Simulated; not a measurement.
**Br4O (element-swapped structure): how the settings move a single-point run**

Question: which choices in the input matter for Br4O (element-swapped structure)?

Method: reference: DFT r2SCAN, plane waves, PAW, scalar-relativistic, no spin polarisation.

## Step 1: The starting structure

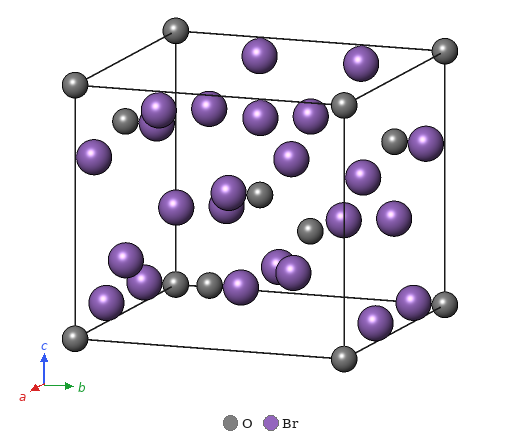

Start, viewed slightly off an axis; oxygen grey, bromine purple. Atoms on the faces are drawn again on the opposite ones. The cell drawn here is the conventional one.

Structure file:

```
O Br
1.0
    -4.22873    4.22873    3.81079
     4.22873   -4.22873    3.81079
     4.22873    4.22873   -3.81079
O Br
2 8
Direct
  0.00000 0.00000 0.00000
  0.75000 0.25000 0.50000
  0.23680 0.92550 0.31130
  0.67550 0.86420 0.18870
  0.61420 0.92550 0.68870
  0.67550 0.48680 0.81130
  0.51320 0.32450 0.18870
  0.07450 0.76320 0.68870
  0.13580 0.32450 0.81130
  0.07450 0.38580 0.31130
```

## Step 2: The reference run

input.yaml reads:

```yaml
crystal:
  lattice:
    - [-4.228729, 4.228729, 3.810787]
    - [4.228729, -4.228729, 3.810787]
    - [4.228729, 4.228729, -3.810787]
  atoms:
    - { symbol: O, position: [0.0, 0.0, 0.0] }
    - { symbol: O, position: [0.75, 0.25, 0.5] }
    - { symbol: Br, position: [0.2368, 0.9255, 0.3113] }
    - { symbol: Br, position: [0.6755, 0.8642, 0.1887] }
    - { symbol: Br, position: [0.6142, 0.9255, 0.6887] }
    - { symbol: Br, position: [0.6755, 0.4868, 0.8113] }
    - { symbol: Br, position: [0.5132, 0.3245, 0.1887] }
    - { symbol: Br, position: [0.0745, 0.7632, 0.6887] }
    - { symbol: Br, position: [0.1358, 0.3245, 0.8113] }
    - { symbol: Br, position: [0.0745, 0.3858, 0.3113] }
  symmetry: { tolerance: 0.0003 }
kpoints:
  mp_grid: { grid: [3, 3, 3], shift: [0, 0, 0] }
magnetization:
  spin_polarized: false
scf:
  occupations: { method: fermi_dirac }
hamiltonian:
  pseudopotentials: { kind: paw }
  xc: r2scan
basis:
  ecutwfc: 500
output:
  forces: true
  stress: true
  eigenvalues: true
  write_density: true
  write_potential: true
  elf: true
  volumetric_format: npy
```

On the command line:

```sh
$ dft run input.yaml --threads 1 --pin off --max-ram 2560MiB --backend cpu --events-out ev --progress --plain --runs-dir out
```

The program printed (excerpt; [...] marks lines left out):

```text
Warning: RAYON_NUM_THREADS=1 ignored (pool sized by the plan → 1); use --threads N
[...]
Pseudopotentials: kind: paw
Pseudopotential: O, paw, valence charge 6, recommended cutoff 500 eV (meta_gga), O.paw
Pseudopotential: Br, paw, valence charge 7, recommended cutoff 500 eV (meta_gga), Br.paw
Functional definition: r2SCAN
[...]
Crystal: 10 atoms, lattice volume = 272.580 Å³
Basis set: ecut = 500 eV, 6921 PW (Γ), exchange–correlation on 216×216×216 points (64 copies of the dense FFT grid, shifted against one another)
Bands: 44, of which v1, the nominal top of the filled ones, is band 34 counted from 1 (33 counted from 0)
Symmetry: 16 space group operations
Space group: I41/amd (ITA 141), of the structure as read, at distance tolerance 1.9e-3 Å
k-points: 6 of 27
[...]
SCF iter   1: F=—  HF=-23464.484681 eV  |F-HF|=—  |Δ(HF+E_count)|=         —  Δρ=8.99e-3  dr2=3.34e-1  dr2_τ=4.35e-2  ethr=1.77e-3  ⟨swp⟩=9.8  Hψ=1282  notcnv=0
[...]
SCF iter  11: F=-23464.498504 eV  HF=-23464.498504 eV  |F-HF|=1.29e-9  |Δ(HF+E_count)|=   1.17e-8  Δρ=1.40e-6  dr2=8.01e-9  dr2_τ=2.42e-10  ethr=1.47e-10  ⟨swp⟩=8.8  Hψ=1961  notcnv=0
[...]
SCF converged after 11 iterations
Free energy (F): -23464.498504 eV
[...]
E sigma→0 (E₀):  -23464.272246 eV
Entropy (-TS):   -0.452516 eV (-45.252 meV/atom)
Fermi energy:    1.600102 eV
[...]
--- Forces (eV/Å), atoms counted from 1 ---
  atom   1  O      0.00000000     0.00000000     0.00000000
  atom   2  O      0.00000000     0.00000000     0.00000000
  atom   3  Br     0.00000000    -0.14716334     0.24719140
  atom   4  Br     0.14716334     0.00000000     0.24719140
  atom   5  Br     0.00000000     0.14716334     0.24719140
  atom   6  Br    -0.14716334     0.00000000     0.24719140
  atom   7  Br     0.00000000     0.14716334    -0.24719140
  atom   8  Br     0.14716334     0.00000000    -0.24719140
[...]
--- Stress (GPa, compression-positive) ---
       -7.987482       0.000000       0.000000
        0.000000      -7.987482       0.000000
        0.000000       0.000000      -1.759892
  P = ⅓ Tr σ = -5.9116 GPa (-59.116 kbar)
--- Band table (eV; the first three rows and the last of 6) ---
[...]
```

Wall time 11 s (1 thread of Intel Xeon 6975P-C (Granite Rapids), shared host); peak memory 1.3 GiB.

## Step 3: Variant: symmetry.detect false, ecutwfc 200 eV, tolerance left out

input.yaml: that of step 2 with these lines changed.

```diff
@@ -16,3 +16,3 @@
     - { symbol: Br, position: [0.0745, 0.3858, 0.3113] }
-  symmetry: { tolerance: 0.0003 }
+  symmetry: { detect: false }
 kpoints:
@@ -27,3 +27,3 @@
 basis:
-  ecutwfc: 500
+  ecutwfc: "200 eV"
 output:
@@ -32,5 +32 @@
   eigenvalues: true
-  write_density: true
-  write_potential: true
-  elf: true
-  volumetric_format: npy
```

On the command line:

```sh
$ dft run input.yaml --threads 1 --pin off --max-ram 2560MiB --backend cpu --events-out ev --progress --plain --runs-dir out
```

The program printed (excerpt; [...] marks lines left out):

```text
Warning: basis.ecutwfc = 200 eV is below the records' recommended 500 eV, and the density's cutoff is lower with it unless basis.ecutrho_ratio is high enough to keep the records' density cutoff: compare with a run at a higher cutoff
Warning: RAYON_NUM_THREADS=1 ignored (pool sized by the plan → 1); use --threads N
[...]
[... 4 set-up lines as earlier in the session ...]
[...]
Crystal: 10 atoms, lattice volume = 272.580 Å³
Basis set: ecut = 200 eV, 1729 PW (Γ), exchange–correlation on 144×144×144 points (64 copies of the dense FFT grid, shifted against one another)
Bands: 44, of which v1, the nominal top of the filled ones, is band 34 counted from 1 (33 counted from 0)
Symmetry: 1 space group operations
k-points: 14 of 27 (time reversal used)
[...]
SCF iter  17: F=-23444.636984 eV  HF=-23444.636984 eV  |F-HF|=3.27e-9  |Δ(HF+E_count)|=   1.70e-8  Δρ=1.50e-6  dr2=1.14e-8  dr2_τ=1.35e-9  ethr=1.47e-10  ⟨swp⟩=3.9  Hψ=1954  notcnv=0
[...]
SCF converged after 17 iterations
Free energy (F): -23444.636984 eV
[...]
E sigma→0 (E₀):  -23444.413210 eV
Entropy (-TS):   -0.447548 eV (-44.755 meV/atom)
Fermi energy:    1.598302 eV
[...]
--- Forces (eV/Å), atoms counted from 1 ---
  atom   1  O     -0.00000498     0.00000671    -0.00000784
  atom   2  O     -0.00001092    -0.00002647     0.00000589
  atom   3  Br     0.00000015    -0.25304809     0.20716822
  atom   4  Br     0.25304197     0.00000357     0.20718840
  atom   5  Br     0.00000039     0.25304401     0.20715754
  atom   6  Br    -0.25303683     0.00000362     0.20718045
  atom   7  Br     0.00000144     0.25304508    -0.20717631
  atom   8  Br     0.25304965    -0.00000068    -0.20718289
[...]
--- Stress (GPa, compression-positive) ---
       -8.383493       0.000000      -0.000001
        0.000000      -8.383414       0.000003
       -0.000001       0.000003      -1.530612
  P = ⅓ Tr σ = -6.0992 GPa (-60.992 kbar)
--- Band table (eV; the first three rows and the last of 14) ---
[...]
```

Run time: 12 s. Hardware: 1 thread of Intel Xeon 6975P-C (Granite Rapids), shared host; peak memory 0.61 GiB.

Changing the use of symmetry and cutoff moves the energy by +1.99 eV/atom, and the largest force goes from 0.29 to 0.33 eV/Å. The lower cutoff gives the higher energy: the smaller basis describes the state less well. The log warns that the cutoff is under what these potentials recommend, so the shift is basis error. These settings are too coarse to quote as the system's properties.

## Step 4: Variant: starting moments, spin_polarized true, eigensolver.kind davidson

input.yaml reads:

```yaml
crystal:
  lattice:
    - [-4.228729, 4.228729, 3.810787]
    - [4.228729, -4.228729, 3.810787]
    - [4.228729, 4.228729, -3.810787]
  atoms:
    - { symbol: O, position: [0.0, 0.0, 0.0], spin: 1.0 }
    - { symbol: O, position: [0.75, 0.25, 0.5], spin: 1.0 }
    - { symbol: Br, position: [0.2368, 0.9255, 0.3113], spin: 3.0 }
    - { symbol: Br, position: [0.6755, 0.8642, 0.1887], spin: 2.0 }
    - { symbol: Br, position: [0.6142, 0.9255, 0.6887], spin: 3.0 }
    - { symbol: Br, position: [0.6755, 0.4868, 0.8113], spin: 1.0 }
    - { symbol: Br, position: [0.5132, 0.3245, 0.1887], spin: 1.0 }
    - { symbol: Br, position: [0.0745, 0.7632, 0.6887], spin: 2.0 }
    - { symbol: Br, position: [0.1358, 0.3245, 0.8113], spin: 1.0 }
    - { symbol: Br, position: [0.0745, 0.3858, 0.3113], spin: 2.0 }
  symmetry: { tolerance: 0.0003 }
kpoints:
  mp_grid: { grid: [3, 3, 3], shift: [0, 0, 0] }
magnetization:
  spin_polarized: true
scf:
  occupations: { method: fermi_dirac }
  eigensolver: { kind: davidson }
hamiltonian:
  pseudopotentials: { kind: paw }
  xc: r2scan
basis:
  ecutwfc: 500
output:
  forces: true
  stress: true
  eigenvalues: true
```

On the command line:

```sh
$ dft run input.yaml --threads 1 --pin off --max-ram 2560MiB --backend cpu --events-out ev --progress --plain --runs-dir out
```

The program printed (excerpt; [...] marks lines left out):

```text
Warning: RAYON_NUM_THREADS=1 ignored (pool sized by the plan → 1); use --threads N
[...]
[... 4 set-up lines as earlier in the session ...]
[...]
Crystal: 10 atoms, lattice volume = 272.580 Å³
Basis set: ecut = 500 eV, 6921 PW (Γ), exchange–correlation on 216×216×216 points (64 copies of the dense FFT grid, shifted against one another)
Bands: 53, of which v1, the nominal top of the filled ones, is band 34 counted from 1 (33 counted from 0)
Symmetry: 2 space group operations
Space group: Cm (ITA 8), of the structure as read, at distance tolerance 1.9e-3 Å
Magnetic group: BNS 8.32 (UNI 39), of the structure as read, at distance tolerance 1.9e-3 Å
k-points: 10 of 27 (time reversal used)
[...]
Starting moments: Σ|m| = 17 μB on 10 of 10 sites
[...]
WARN: the starting moments were not kept: 8 of 10 ended reversed and 2 kept their direction, counting a site from 0.1 of the cell's largest site moment. The largest reversed, site 3 (counted from 0, in the order of the report's site_moments_mub), started with +2.0 μB and closes at -2.6e-1 [...]
SCF converged after 32 iterations
Magnetization: 0.7003 μB (34.3502 up, 33.6498 down)
Absolute magnetization: 6.0158 μB (∫|ρ↑−ρ↓|, with the PAW one-centre terms)
Spin contamination: 2.7690 ħ² per cell (⟨S²⟩ above its minimum at these occupations)
[...]
Free energy (F): -23465.481484 eV
[...]
E sigma→0 (E₀):  -23465.311018 eV
Entropy (-TS):   -0.340933 eV (-34.093 meV/atom)
Fermi energy:    1.730224 eV
[...]
--- Forces (eV/Å), atoms counted from 1 ---
  atom   1  O     -0.00001504     0.00000000     0.00003733
  atom   2  O      0.00003918     0.00000000     0.00003716
  atom   3  Br     0.00000002     0.20974621     0.13540118
  atom   4  Br    -0.20970563     0.00000000     0.13540411
  atom   5  Br     0.00000002    -0.20974621     0.13540118
  atom   6  Br     0.20968189     0.00000000     0.13541437
  atom   7  Br     0.00000049    -0.20969181    -0.13543445
  atom   8  Br    -0.20974161     0.00000000    -0.13541879
[...]
--- Stress (GPa, compression-positive) ---
       -4.951637       0.000000      -0.000004
        0.000000      -4.951682       0.000000
       -0.000004       0.000000      -0.816718
  P = ⅓ Tr σ = -3.5733 GPa (-35.733 kbar)
--- Band table (eV; the first three rows and the last of 20) ---
[...]
```

Wall time 2 min (1 thread of Intel Xeon 6975P-C (Granite Rapids), shared host); peak memory 1.4 GiB.

Changing the spin polarisation and solver moves the energy by -98.3 meV/atom, and the pressure goes from -5.9 to -3.6 GPa, the absolute moment goes from 0.00 to 6.02 μB and the largest force goes from 0.29 to 0.25 eV/Å. The runs ended in different states; this one is the lower.

## Step 5: Changing settings: mp_grid.grid [2, 2, 2], mp_grid.shift [0.5, 0.5, 0.5]

input.yaml: that of step 2 with these lines changed.

```diff
@@ -18,3 +18,3 @@
 kpoints:
-  mp_grid: { grid: [3, 3, 3], shift: [0, 0, 0] }
+  mp_grid: { grid: [2, 2, 2], shift: [0.5, 0.5, 0.5] }
 magnetization:
```

On the command line:

```sh
$ dft run input.yaml --threads 1 --pin off --max-ram 2560MiB --backend cpu --events-out ev --progress --plain --runs-dir out
```

The program printed (excerpt; [...] marks lines left out):

```text
Warning: RAYON_NUM_THREADS=1 ignored (pool sized by the plan → 1); use --threads N
[...]
[... 4 set-up lines as earlier in the session ...]
[...]
Crystal: 10 atoms, lattice volume = 272.580 Å³
Basis set: ecut = 500 eV, 6921 PW (Γ), exchange–correlation on 216×216×216 points (64 copies of the dense FFT grid, shifted against one another)
Bands: 44, of which v1, the nominal top of the filled ones, is band 34 counted from 1 (33 counted from 0)
[... 2 set-up lines as earlier in the session ...]
k-points: 3 of 8
[...]
SCF converged after 10 iterations
Free energy (F): -23464.173172 eV
[...]
E sigma→0 (E₀):  -23463.895462 eV
Entropy (-TS):   -0.555420 eV (-55.542 meV/atom)
Fermi energy:    1.534631 eV
[...]
--- Forces (eV/Å), atoms counted from 1 ---
  atom   1  O      0.00000000     0.00000000     0.00000000
  atom   2  O      0.00000000     0.00000000     0.00000000
  atom   3  Br     0.00000000    -0.09854419     0.30230907
  atom   4  Br     0.09854419     0.00000000     0.30230907
  atom   5  Br     0.00000000     0.09854419     0.30230907
  atom   6  Br    -0.09854419     0.00000000     0.30230907
  atom   7  Br     0.00000000     0.09854419    -0.30230907
  atom   8  Br     0.09854419    -0.00000000    -0.30230907
[...]
--- Stress (GPa, compression-positive) ---
       -6.625820      -0.000000       0.000000
       -0.000000      -6.625820      -0.000000
        0.000000       0.000000      -3.358718
  P = ⅓ Tr σ = -5.5368 GPa (-55.368 kbar)
--- Band table (eV) ---
[...]
```

It took 8.1 s on 1 thread of Intel Xeon 6975P-C (Granite Rapids), shared host; peak memory 1.2 GiB.

Changing the k-point mesh moves the energy by +32.5 meV/atom, and the pressure goes from -5.9 to -5.5 GPa and the largest force goes from 0.29 to 0.32 eV/Å. The energy is not variational in the mesh, so the sign tells nothing. The variant is not converged in its settings.

## Step 6: Changed: occupations.width 0.01, ecutwfc 550 eV

input.yaml: that of step 2 with these lines changed.

```diff
@@ -22,3 +22,3 @@
 scf:
-  occupations: { method: fermi_dirac }
+  occupations: { method: fermi_dirac, width: 0.01 }
 hamiltonian:
@@ -27,3 +27,3 @@
 basis:
-  ecutwfc: 500
+  ecutwfc: "550 eV"
 output:
@@ -32,5 +32 @@
   eigenvalues: true
-  write_density: true
-  write_potential: true
-  elf: true
-  volumetric_format: npy
```

On the command line:

```sh
$ dft run input.yaml --threads 1 --pin off --max-ram 2560MiB --backend cpu --events-out ev --progress --plain --runs-dir out
```

The program printed (excerpt; [...] marks lines left out):

```text
Warning: RAYON_NUM_THREADS=1 ignored (pool sized by the plan → 1); use --threads N
[...]
[... 4 set-up lines as earlier in the session ...]
[...]
Crystal: 10 atoms, lattice volume = 272.580 Å³
Basis set: ecut = 550 eV, 8019 PW (Γ), exchange–correlation on 240×240×240 points (64 copies of the dense FFT grid, shifted against one another)
Bands: 44, of which v1, the nominal top of the filled ones, is band 34 counted from 1 (33 counted from 0)
[... 2 set-up lines as earlier in the session ...]
k-points: 6 of 27
[...]
SCF converged after 11 iterations
Free energy (F): -23464.287123 eV
[...]
E sigma→0 (E₀):  -23464.284257 eV
Entropy (-TS):   -0.005733 eV (-0.573 meV/atom)
Fermi energy:    1.631736 eV
[...]
--- Forces (eV/Å), atoms counted from 1 ---
  atom   1  O      0.00000000    -0.00000000     0.00000000
  atom   2  O      0.00000000     0.00000000     0.00000000
  atom   3  Br     0.00000000    -0.14544389     0.28045854
  atom   4  Br     0.14544389     0.00000000     0.28045854
  atom   5  Br     0.00000000     0.14544389     0.28045854
  atom   6  Br    -0.14544389     0.00000000     0.28045854
  atom   7  Br     0.00000000     0.14544389    -0.28045854
  atom   8  Br     0.14544389     0.00000000    -0.28045854
[...]
--- Stress (GPa, compression-positive) ---
       -8.334778       0.000000       0.000000
        0.000000      -8.334778       0.000000
        0.000000      -0.000000      -1.757884
  P = ⅓ Tr σ = -6.1425 GPa (-61.425 kbar)
--- Band table (eV; the first three rows and the last of 6) ---
[...]
```

Run time: 13 s. Hardware: 1 thread of Intel Xeon 6975P-C (Granite Rapids), shared host; peak memory 1.6 GiB.

Changing the smearing and cutoff moves the energy by -1.2 meV/atom (σ→0 values), and the largest force goes from 0.29 to 0.32 eV/Å. More than one kind of setting changed, and this run alone doesn't tell their shares apart.

## Step 7: Side by side

```tsv
run	ending	energy change	pressure (GPa)	gap (eV)	abs. moment (μB)	force (eV/Å)	cycles	time
reference	converged	0	-5.9	0.00	0.00	0.29	11	11 s
1: symmetry.detect false, ecutwfc 200 eV, tolerance left out	converged	+1.99 eV/atom	-6.1	0.00	0.00	0.33	17	12 s
2: starting moments, spin_polarized true, eigensolver.kind davidson	converged	-98.3 meV/atom	-3.6	-	6.02	0.25	32	2 min
3: mp_grid.grid [2, 2, 2], mp_grid.shift [0.5, 0.5, 0.5]	converged	+32.5 meV/atom	-5.5	0.00	0.00	0.32	10	8.1 s
4: occupations.width 0.01, ecutwfc 550 eV	converged	-1.2 meV/atom (σ→0)	-6.1	0.00	0.00	0.32	11	13 s
```

Times don't compare one to one where runs were asked for different outputs or read a saved state (see the inputs); cycles may leave out searches for a lower state.

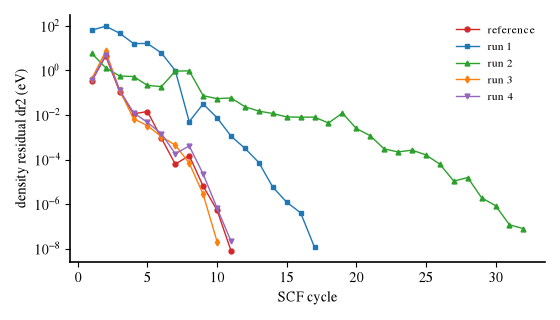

Residual by cycle in the longest SCF loop of each run; runs are numbered as in the table.

What this shows: Run 1 ran under the cutoff that the potentials recommend, as the log warns, so basis error is mixed into its values.

The reference has limits of its own: its mesh is coarse for a cell with so small a gap or none; the structure is made up and not relaxed.
